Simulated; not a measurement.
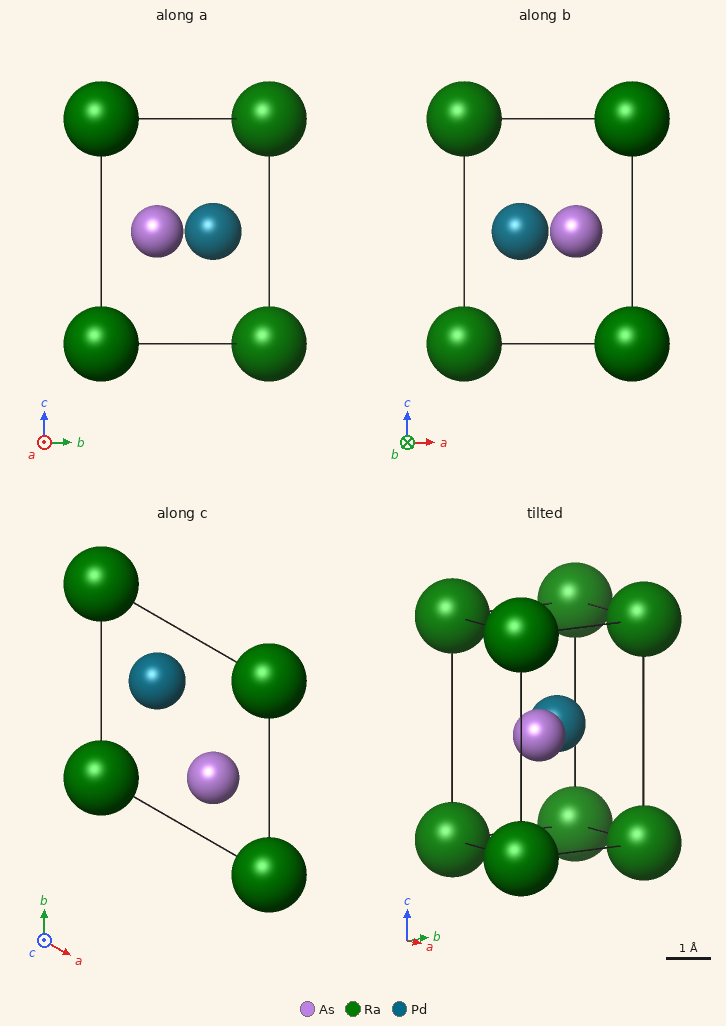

Spheres-only drawing of the structure, looking along the a axis, along the b axis, along the c axis and slightly off an axis. One conventional unit cell is outlined, and atoms on its boundary appear in each equivalent place.

Lattice parameters: a = 4.4343 Å, b = 4.4343 Å, c = 5.1451 Å, α = 90.000°, β = 90.000°, γ = 120.000°.

Write down what is shown as a CIF with its space group and independent sites.

Answer.
```cif
data_structure
_symmetry_space_group_name_H-M 'P -6 m 2'
_symmetry_Int_Tables_number 187
_cell_length_a 4.4343
_cell_length_b 4.4343
_cell_length_c 5.1451
_cell_angle_alpha 90.000
_cell_angle_beta 90.000
_cell_angle_gamma 120.000
_cell_volume 87.61
loop_
_atom_site_label
_atom_site_type_symbol
_atom_site_symmetry_multiplicity
_atom_site_Wyckoff_symbol
_atom_site_fract_x
_atom_site_fract_y
_atom_site_fract_z
_atom_site_occupancy
As1 As 1 f 0.6667 0.3333 0.5000 1
Ra1 Ra 1 a 0.0000 0.0000 0.0000 1
Pd1 Pd 1 d 0.3333 0.6667 0.5000 1
```

Provenance: a structure type filled with these elements by a generator (whether the compound takes this form wasn't checked). It was relaxed with the program, DFT PBEsol, scalar-relativistic, plane waves, PAW under a constraint or pressure on the cell, so some stress remains.

At this level of theory the cell isn't at rest (stretched, at -5 GPa), so its distances can differ from those at equilibrium, the more so the softer the solid.

Time and hardware: a run of the PBEsol fixed-volume relaxation behind this (3 atoms in its input) needed 10 s (wall time) on 4 threads (processor not recorded). The program was a development build.
